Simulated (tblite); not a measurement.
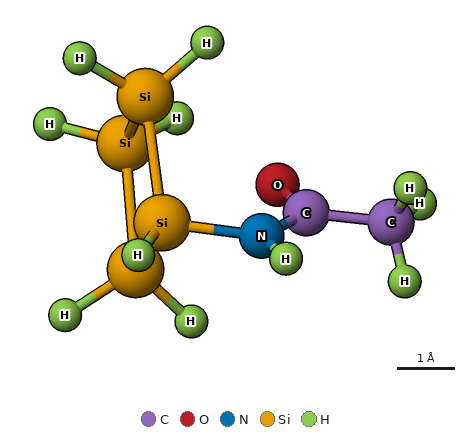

Figure 1. The structure as given in the input (ball-and-stick view, seen at a tilt).

**Frequency calculation of C2H11NOSi4**

C2H11NOSi4, computed with GFN2-xTB harmonic vibrations, gas phase (tblite 0.8.0).

It belongs to a series of runs on one base structure; here: H on Si replaced by NHCOCH3.

**The input**
```
{"job": {"kind": "ir", "xc": "GFN2-xTB", "basis": "xTB"}, "charge": 0, "multiplicity": 1}
C      2.966585    -0.623224    -0.225641
C      1.520313    -0.201204    -0.136476
O      0.612740    -0.986830     0.120543
N      1.232189     1.081250    -0.351680
Si    -0.504019     1.494368    -0.225981
Si    -1.304785     0.516704     1.772015
Si    -2.397646    -1.133942     0.495252
Si    -1.693945    -0.101061    -1.500679
H      3.334512    -0.454961    -1.236683
H      3.569836    -0.036135     0.465109
H      3.056991    -1.677879     0.019054
H      1.987108     1.713175    -0.560839
H     -0.318675     2.932164    -0.524471
H     -2.182456     1.425218     2.539073
H     -0.306227     0.135357     2.780613
H     -2.022599    -2.534227     0.710021
H     -3.864908    -1.173779     0.675537
H     -0.933187    -0.868501    -2.497018
H     -2.761632     0.502758    -2.325212
```

The first line tells a small driver script what to run in tblite; the rest is the geometry in Å.

Launched with:
```bash
OMP_NUM_THREADS=1 python <driver script> task.json out
```

**What the program printed**
```
mode    cm-1     km/mol
  1      59.6      2.87
  2      66.7      1.06
  3      69.7      0.46
  4      85.5      0.76
  5     106.9      1.50
  6     167.2     17.58
  7     176.2      4.02
  8     248.9      1.90
  9     323.1     55.31
 10     333.4      0.01
 11     346.2     10.93
 12     356.0     12.64
 13     376.0     15.32
 14     378.6      1.30
 15     396.7      4.31
 16     403.9      1.11
 17     425.2      4.79
 18     428.0      1.01
 19     468.8      1.55
 20     472.8      1.05
 21     533.2      2.02
 22     560.8    230.11
 23     567.5     12.59
 24     598.1     11.62
 25     614.9    334.08
 26     615.1    572.38
 27     700.4     10.08
 28     757.3    115.04
 29     832.5    174.41
 30     840.3    472.80
 31     862.6     67.62
 32     961.5     18.67
 33    1002.2     18.76
 34    1005.1      0.92
 35    1194.7      4.44
 36    1370.8      7.28
 37    1408.7    309.56
 38    1458.5      9.92
 39    1467.6      7.27
 40    1661.1    237.96
 41    2063.2    371.10
 42    2092.0     66.15
 43    2098.1    103.47
 44    2108.4    907.72
 45    2170.4    300.17
 46    2175.0    290.65
 47    2213.9    328.15
 48    3012.5     13.51
 49    3017.5      8.39
 50    3056.8      6.36
 51    3468.8      1.21
```

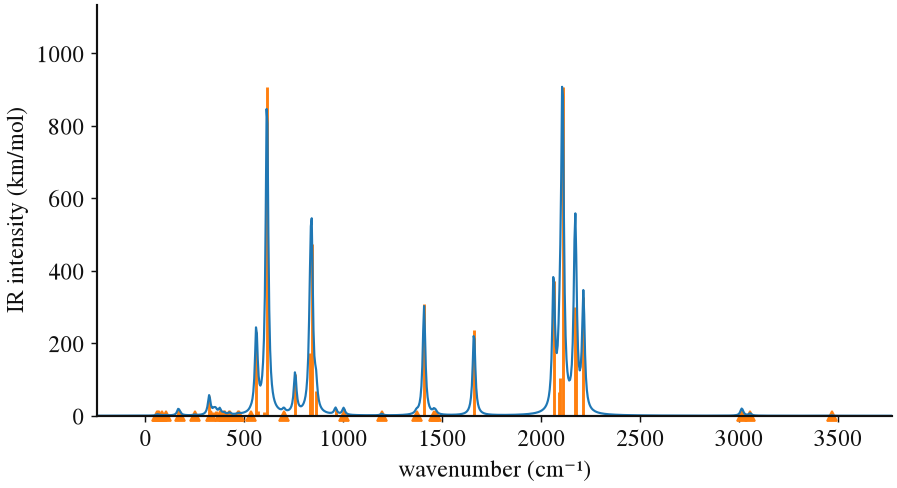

Figure 2. Harmonic infrared spectrum, unscaled: sticks (degenerate modes added up, dark ones marked on the axis) with a Lorentzian envelope of 16 cm⁻¹ full width, scaled to the tallest stick. 51 modes from 60 to 3469 cm⁻¹, none imaginary. The strongest line is at 2108 cm⁻¹ (908 km/mol).

**Key numbers**

```json
{"quantity": "outcome", "value": "converged"}
{"quantity": "total energy", "value": "−647.0471 eV"}
{"quantity": "zero-point energy", "value": "74.5940 kcal/mol"}
{"quantity": "hardware", "value": "1 CPU thread, shared host"}
{"quantity": "wall time", "value": "1 s"}
{"quantity": "peak memory", "value": "0.18 GiB"}
```

Hardware used: one thread of Intel Xeon 6975P-C. The machine was shared with other jobs.
